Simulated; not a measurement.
# The potential step between two gates: 2H-WSSe bilayer, 2H (AA')

Two oppositely charged gates put a neutral stack in a displacement field D. The voltage between them is D/ε₀ times an electrical distance, shorter than the real one because the stack screens.

Set-up. Plane waves with PAW datasets (the program's set soft_2), PBE-D3(BJ); isolated slab, charged sheets 5 Å from the outer atoms behind model barriers, atoms held. Voltages count from the uncharged case.

```
  run  D/ε₀ (V/nm)  step in an electron's potential, upper less lower gate (eV)
run 1       −1.810                                                       −1.593
run 2        0.000                                                        0.000
run 3        0.905                                                        0.796
run 4        1.810                                                        1.590
run 5        2.714                                                        2.384
run 6        3.619                                                            ?
```

**Question.** What value belongs in the row marked “?”, and how far can the other rows tell?

A least-squares line through the 5 rows shown has slope 0.8791 and intercept −0.0009; no row lies more than 0.001 eV off it. The size of the slope, 0.879 nm, is the electrical distance; the sheets are 1.950 nm apart, and screening reaches beyond the outer atoms. At 3.619 it gives 0.8791 × 3.619 + (−0.0009) = 3.181 eV, beyond the rows fitted. Rounding and scatter of the rows alone allow about ±0.002 eV there.

The run itself gives 3.177 eV: a miss of −0.004 eV, or 0.1 % of the value. Screening stays linear to within 1 % over this range.

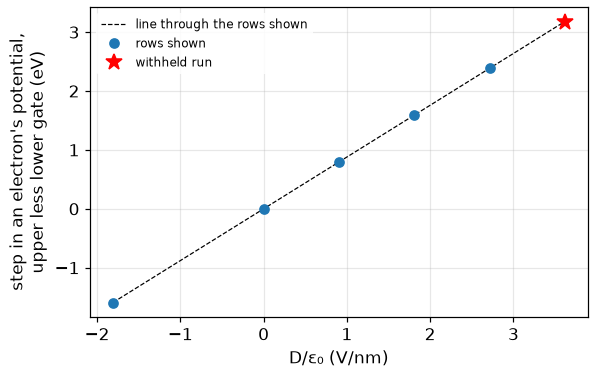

The fit and the withheld run.

Caveats: The gates are model sheets, not atoms. Spin-orbit coupling is left out, which changes the bands of elements this heavy.

Measured cost of this study's runs, whether or not they are used above (PBE-D3(BJ), WSeS, 6 atoms, cutoff 420 eV), all on 4 threads of Arm Neoverse V1, shared host:

| run | k-mesh | runs | wall time |
| --- | --- | --- | --- |
| cell relaxation | 12×12×1 | 1 | 98 s |
| SCF, bands and DOS | 24×24×1 | 3 | 75 to 81 s each |
| SCF and bands | 24×24×1 | 3 | 80 to 85 s each |

[Logs are printed without paths, hosts, clocks, repeated set-up lines and the standing remarks that a program may print on its own settings, such as how far it seeks lower states.]
